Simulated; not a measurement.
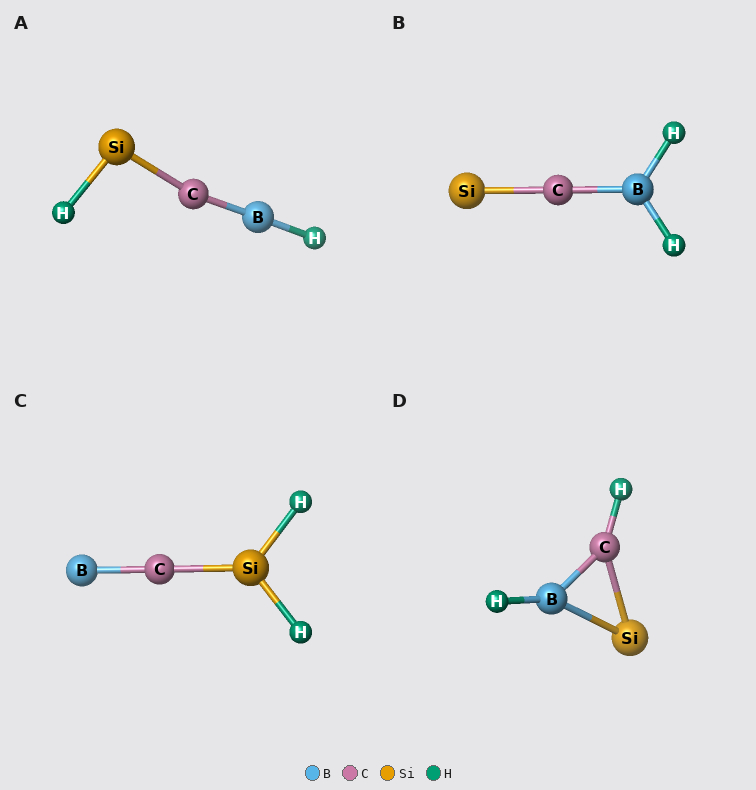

4 stationary structures of one formula. Charge −1, singlet. Geometries: PBE-D4/def2-SVPD. Electronic energies: PBE-D4/def2-SVPD, without zero-point energy. No frequency run is at hand to confirm each as a minimum.

### Which is lowest in energy, and by how much?

D is lowest (Cs); B lies 5.8 kcal/mol above it, A lies 22.7 kcal/mol above it, C lies 61.1 kcal/mol above it (C2v).

Timing: 4 timed runs behind this (inputs of 5 atoms) needed 6 to 40 s of wall time each, on 2 threads of Arm Neoverse V1. The hosts were shared with other jobs. The program was a development build.
